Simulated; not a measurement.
Consider RbTbF2.

```
Rb Tb F
1.0
    -1.78496   -3.09165    0.00000
    -5.35488    3.09165    0.00000
     0.00000    2.06109   -6.70235
Rb Tb F
2 2 4
Cartesian
  0.0000 0.0000 0.0000
  -3.5699 0.0000 0.0000
  -5.3549 1.0305 -3.3512
  -1.7850 1.0305 -3.3512
  -1.7850 -1.0306 -2.2185
  -3.5699 2.0611 -2.2185
  -3.5699 0.0000 -4.4839
  -5.3549 3.0916 -4.4839
```

Space group R-3m; built by placing these elements on a known structure type; computed pressure about 12 GPa in this cell; the SCF solution may not be the lowest one; Hubbard U of 2.11 eV on Tb f only; site moments Tb: +5.4 μB and −5.4 μB in one cell of 8 atoms (antiferromagnetic in this solution, which needn't be the ground state, with some nearest magnetic neighbours parallel and some opposed); spin-polarised.

Computed with DFT, PAW plane waves, PBE+U.

Q: What can the converged electron localisation function tell about the bonding?

A: Rb–F (3.03 Å): the ELF is about 0.05 at the midpoint (no shared electron pair shows on this line).

Q: Which way does charge flow, and how much by Bader's partition?

A: Electrons move from Rb and Tb towards F. Bader charges: Rb +0.48, Tb +1.35 and F −0.91 e.

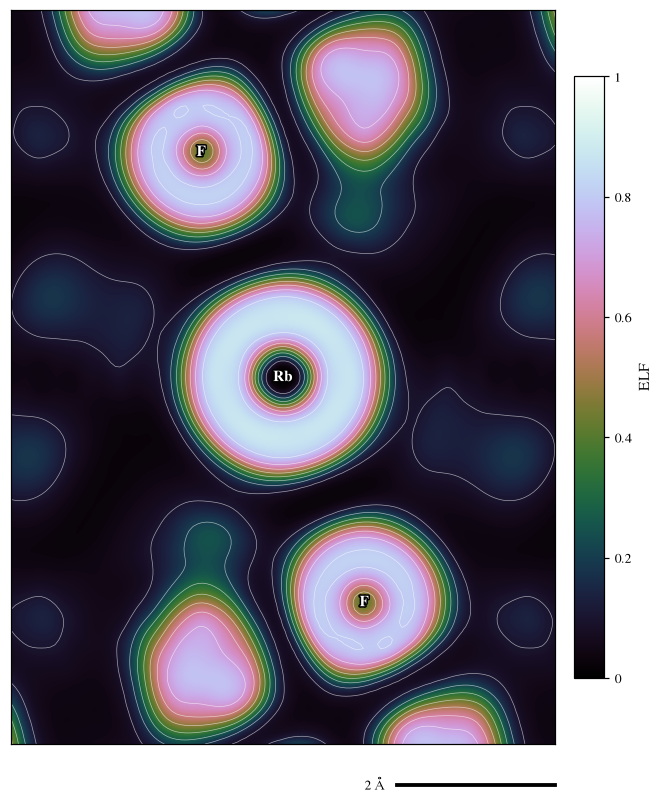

Computed electron localisation function on the (101) plane of the calculation cell with its axes reversed. Atoms just off the plane (Tb, 0.7 Å away) can leave unmarked features too.

Core electrons are frozen (PAW), and the valence fields are smoothed inside the atomic spheres.

Cost: the run behind this (8 atoms in its input) needed 2.9 min of wall time on one thread (processor not recorded). The program was a development build.
